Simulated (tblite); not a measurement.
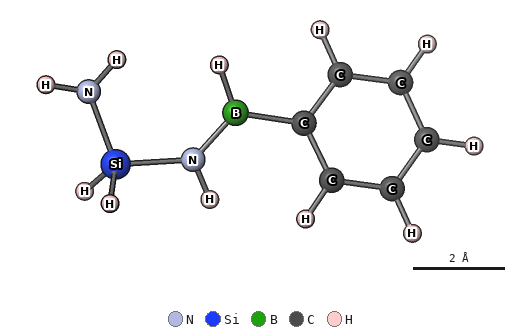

The structure as given in the input (ball-and-stick view, seen at a tilt).

# Frequency calculation of C6H11BN2Si

The run: frequency calculation of C6H11BN2Si. Method and program: GFN2-xTB harmonic vibrations, gas phase (tblite 0.8.0).

It belongs to a series of runs on one base structure; here: H on B replaced by Ph.

## The input
```
{"job": {"kind": "ir", "xc": "GFN2-xTB", "basis": "xTB"}, "charge": 0, "multiplicity": 1}
N      3.935312     0.445333     0.785292
Si     3.235270    -0.989457     0.158892
N      1.511547    -0.737807     0.059965
B      0.717380     0.405836     0.109986
C     -0.841502     0.311346    -0.044131
C     -1.672081     1.278193     0.527881
C     -3.048592     1.215674     0.412237
C     -3.637867     0.182801    -0.297699
C     -2.838977    -0.783418    -0.885308
C     -1.464034    -0.718294    -0.753497
H      3.498267     1.324876     0.564081
H      4.936304     0.542527     0.805760
H      3.491146    -2.055446     1.131525
H      3.676887    -1.383902    -1.192351
H      1.009785    -1.605587    -0.066817
H      1.229048     1.449989     0.272893
H     -1.221526     2.091127     1.080474
H     -3.665373     1.976347     0.870510
H     -4.712784     0.133101    -0.397391
H     -3.290333    -1.589077    -1.447803
H     -0.856798    -1.477220    -1.230862
```

The first line tells a small driver script what to run in tblite; the rest is the geometry in Å.

Run as:
```bash
OMP_NUM_THREADS=1 python <driver script> task.json out
```

## What the program printed
```
mode    cm-1     km/mol
  1     -13.0      1.33
  2      46.3      1.69
  3      75.5      0.34
  4      91.3      0.84
  5     156.9      3.34
  6     182.8     15.41
  7     196.5      1.36
  8     291.9     11.21
  9     312.3      1.07
 10     359.8      0.45
 11     427.1      0.48
 12     479.2    182.71
 13     549.0     84.83
 14     554.2     19.26
 15     583.2     21.45
 16     589.6      1.49
 17     648.3    127.68
 18     680.2    101.19
 19     714.6    158.24
 20     734.8     10.51
 21     778.4     29.02
 22     791.6     25.29
 23     797.8     21.81
 24     805.9    110.60
 25     847.2    368.96
 26     879.7      0.64
 27     903.1      0.52
 28     930.2      0.08
 29     932.9      0.27
 30     934.0    259.49
 31     979.6      2.97
 32    1051.3     10.02
 33    1087.4      0.14
 34    1121.9      0.48
 35    1182.1      7.33
 36    1183.3      1.13
 37    1207.3      3.59
 38    1238.9      0.13
 39    1287.2      3.20
 40    1310.9      0.45
 41    1388.7    678.61
 42    1423.1     38.38
 43    1472.5     35.39
 44    1506.6     72.91
 45    1574.6      1.41
 46    1598.0      5.32
 47    2136.4    420.20
 48    2229.6    293.29
 49    2591.7    175.34
 50    3042.4     39.77
 51    3059.3      7.08
 52    3064.0     30.88
 53    3071.1    123.14
 54    3081.6     76.70
 55    3426.6      3.78
 56    3482.7      3.55
 57    3523.0      0.09
```

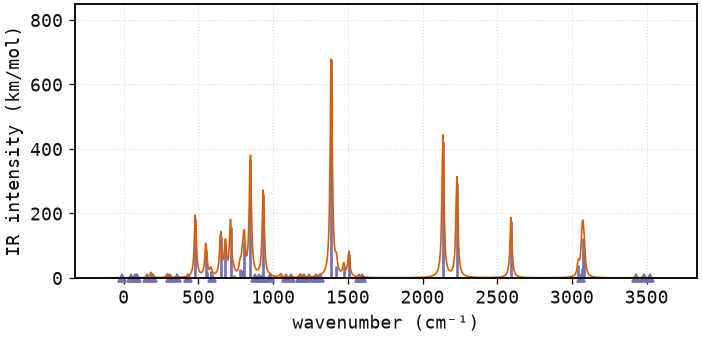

Harmonic infrared spectrum, unscaled: sticks (degenerate modes added up, dark ones marked on the axis) with a Lorentzian envelope of 16 cm⁻¹ full width, scaled to the tallest stick; imaginary modes are drawn at negative wavenumbers. 57 modes from 13i to 3523 cm⁻¹, 1 imaginary beyond 8i (13i cm⁻¹): not a clean minimum; so soft a mode can be a shallow saddle, an incomplete relaxation or noise of the force constants. The strongest line is at 1389 cm⁻¹ (679 km/mol).

## Summary

```csv
quantity,value
outcome,converged
total energy,−743.2687 eV
zero-point energy,99.4930 kcal/mol
hardware,"1 CPU thread, shared host"
wall time,1 s
peak memory,0.18 GiB
```

Hardware: one thread of Arm Neoverse V1. The machine was shared with other jobs.
